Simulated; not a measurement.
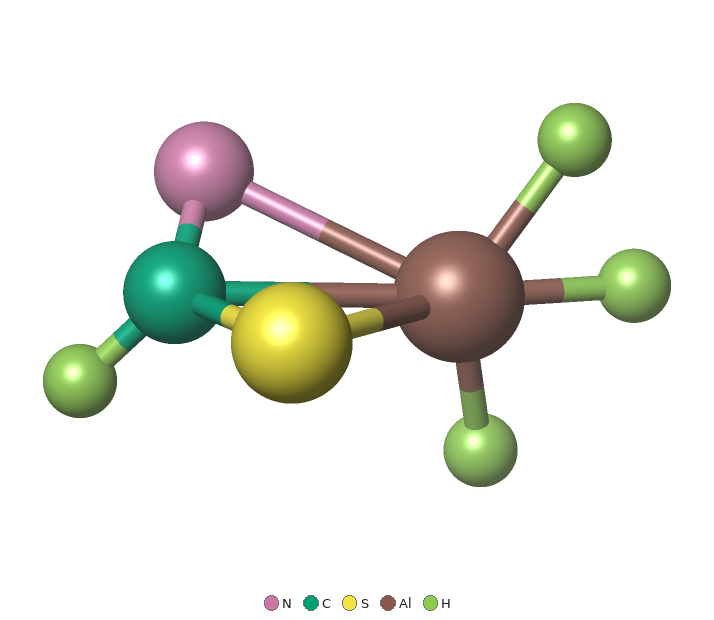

The structure as it stands in the input.

Input file:

```yaml
crystal:
  periodic: [false, false, false]
  atoms:
    - {symbol: N, position_ang: [0.152224, 0.218992, -1.303212]}
    - {symbol: C, position_ang: [-0.762297, 0.748702, -0.555530]}
    - {symbol: S, position_ang: [-0.530497, 1.338216, 1.067882]}
    - {symbol: Al, position_ang: [0.419883, -0.722097, 0.819318]}
    - {symbol: H, position_ang: [1.227098, -1.844482, 1.451026]}
    - {symbol: H, position_ang: [-1.790981, 0.688012, -0.916086]}
    - {symbol: H, position_ang: [-0.579997, -1.925676, 0.989280]}
    - {symbol: H, position_ang: [1.994890, -0.820299, 0.889013]}
basis:
  gaussian: {orbitals: def2-SVP}
hamiltonian: {xc: pbe, dispersion: d4}
relax: {f_tol: 0.03, max_steps: 250}
```

Command:

```sh
dft run in.yaml --threads 2 --pin off --events-out ev --progress --plain --max-ram 4352MiB
```

Output (its end):

```
mean field -20004.87550135 eV, -735.1656148831 hartree, gradient 2.2e-5 eV, S^2 0.000000; 1 other end points of the search recorded, 0 dependent functions left out
the calculation of the forces begins
reference -20004.87553681 eV, -735.1656161861 hartree; 23, 23 occupied and 61, 61 virtual orbitals, 960 factors
Total energy: -20005.06434004 eV, -735.1725545769 hartree
Atom 0 at    -0.474732    -0.505320    -1.022778 Å, force    -0.000683    -0.004889     0.010356 eV/Å
Atom 1 at    -0.620615     0.691108    -0.599288 Å, force    -0.002560    -0.004233     0.021011 eV/Å
Atom 2 at    -0.680952     1.066798     1.254184 Å, force    -0.010380    -0.000948    -0.017190 eV/Å
Atom 3 at    -0.397105    -1.087483     0.753128 Å, force     0.009477    -0.007093    -0.014175 eV/Å
Atom 4 at     1.829537    -1.134457     0.727091 Å, force     0.001135    -0.014160    -0.015470 eV/Å
Atom 5 at    -0.711944     1.608083    -1.227502 Å, force     0.004050     0.014182    -0.003795 eV/Å
Atom 6 at    -0.436160    -2.495451     1.485278 Å, force    -0.001860     0.006573     0.007143 eV/Å
Atom 7 at     1.622295    -0.461908     1.071578 Å, force     0.000821     0.010567     0.012119 eV/Å
Dipole moment:     0.251414    -0.185281     0.199339 e Å
```

Cost: the run behind this (8 atoms in its input) needed 26 s of wall time on 2 threads of Arm Neoverse V2. The host was shared with other jobs. The program was a development build.
